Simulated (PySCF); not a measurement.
**B3LYP/def2-SVP (density fitting, core potential) run of CH5CdNO (SMILES C[O][Cd][NH2])**

What is the vertical ionisation energy of CH5CdNO at B3LYP/def2-SVP (density fitting, core potential)? Input form: a Python script.

Program for the calculation: PySCF 2.14.0.

2 further runs of the same task are left out: 2 that didn't finish.

### Step 1. The molecule

The species is CH5CdNO (9 atoms), meant as a singlet with charge 0. As SMILES, `C[O][Cd][NH2]`. Geometry: relaxed at PBE0-D4/def2-TZVP.

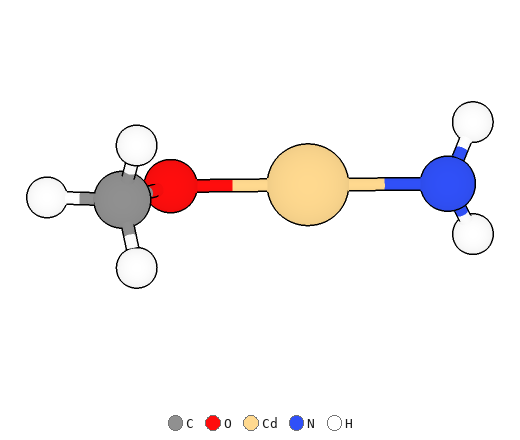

Viewed from a chosen angle; carbon grey, oxygen red, cadmium orange, nitrogen blue, hydrogen white.

### Step 2. The energy at B3LYP/def2-SVP (density fitting, core potential)

Input file run.py:

```python
from pyscf import gto, dft
from pyscf import df

mol = gto.M(
    atom='''
C   -0.816500  -0.072600   1.896000
O   -0.390400  -0.921500   0.870100
Cd   0.349000  -0.248000  -0.821700
N    1.099100   0.466900  -2.534400
H   -0.012300   0.561400   2.299000
H   -1.186400  -0.687400   2.726200
H   -1.640400   0.592900   1.597100
H    0.553400   0.170400  -3.335800
H    2.044500   0.138100  -2.696500
''',
    ecp={'Cd': 'def2-svp'},
    spin=0,
    max_memory=1860,
    verbose=3,
    basis='def2-svp',
    charge=0,
)

calc0 = dft.RKS(mol)
calc0.xc = 'b3lyp'
calc0 = calc0.density_fit(auxbasis=df.aug_etb(mol, beta=2.0))
calc0.conv_tol = 1e-10
calc0.grids.level = 4
calc0.kernel()
if not calc0.converged:
    calc0 = calc0.newton().run(calc0.mo_coeff, calc0.mo_occ)

e_tot = calc0.e_tot
print(f'total energy: {e_tot:.8f} hartree')
```

The run is started by

```bash
OMP_NUM_THREADS=1 python run.py
```

Standard output:

```text
converged SCF energy = -338.719419033656
total energy: -338.71941903 hartree
```

It took 13 s on 1 thread of Intel Xeon Platinum 8488C (Sapphire Rapids), shared host; peak memory 0.43 GiB.

### Step 3. The doublet cation

Input file calc.py:

```python
from pyscf import gto, dft
from pyscf import df

molecule = gto.Mole()
molecule.atom = '''
C     -0.816500    -0.072600     1.896000
O     -0.390400    -0.921500     0.870100
Cd     0.349000    -0.248000    -0.821700
N      1.099100     0.466900    -2.534400
H     -0.012300     0.561400     2.299000
H     -1.186400    -0.687400     2.726200
H     -1.640400     0.592900     1.597100
H      0.553400     0.170400    -3.335800
H      2.044500     0.138100    -2.696500
'''
molecule.basis = 'def2-svp'
molecule.spin = 1
molecule.max_memory = 1860
molecule.ecp = {'Cd': 'def2-svp'}
molecule.verbose = 4
molecule.charge = 1
molecule.build()

mf = dft.UKS(molecule)
mf.xc = 'b3lyp'
mf = mf.density_fit(auxbasis=df.aug_etb(molecule, beta=2.0))
mf.conv_tol = 1e-10
mf.grids.level = 4
mf.kernel()
if not mf.converged:
    mf = mf.newton().run(mf.mo_coeff, mf.mo_occ)

etot = mf.e_tot
print('E = %.10f Eh' % etot)
```

The run is started by

```bash
OMP_NUM_THREADS=1 python calc.py
```

Standard output:

```text
PySCF version 2.14.0

[... 84 lines left out ...]
WARN: HOMO -0.65454723853285 >= LUMO -0.654547238532851
[... 13 lines left out ...]
WARN: HOMO -0.432027409406611 >= LUMO -0.43183169013394
[... 114 lines left out ...]
converged SCF energy = -338.39627843221  <S^2> = 0.76682054  2S+1 = 2.0167504
E = -338.3962784322 Eh
```

It took 47 s on 1 thread of Intel Xeon Platinum 8488C (Sapphire Rapids), shared host; peak memory 0.46 GiB.

### Step 4. Outcome

Level: B3LYP/def2-SVP (density fitting, core potential).

```
                                          quantity          value
                     singlet CH5CdNO: total energy  -338.71942 Eh
                    singlet CH5CdNO: dipole moment         1.28 D
                      singlet CH5CdNO: HOMO energy       -6.54 eV
                      singlet CH5CdNO: LUMO energy       -1.05 eV
                    singlet CH5CdNO: HOMO–LUMO gap        5.49 eV
                      doublet cation: total energy  -338.39628 Eh
doublet cation: HOMO energy (highest over α and β)      -11.84 eV
 doublet cation: LUMO energy (lowest over α and β)      -11.03 eV
                              doublet cation: ⟨S²⟩          0.767
vertical ionisation energy (to the doublet cation)       8.793 eV
```

Removing an electron at fixed nuclei costs 8.79 eV (848 kJ/mol). −ε(HOMO) before ionisation, 6.54 eV, is 2.25 eV below this ionisation energy. Mulliken charges (singlet CH5CdNO) run from -0.55 on O2 to +0.56 on Cd3.
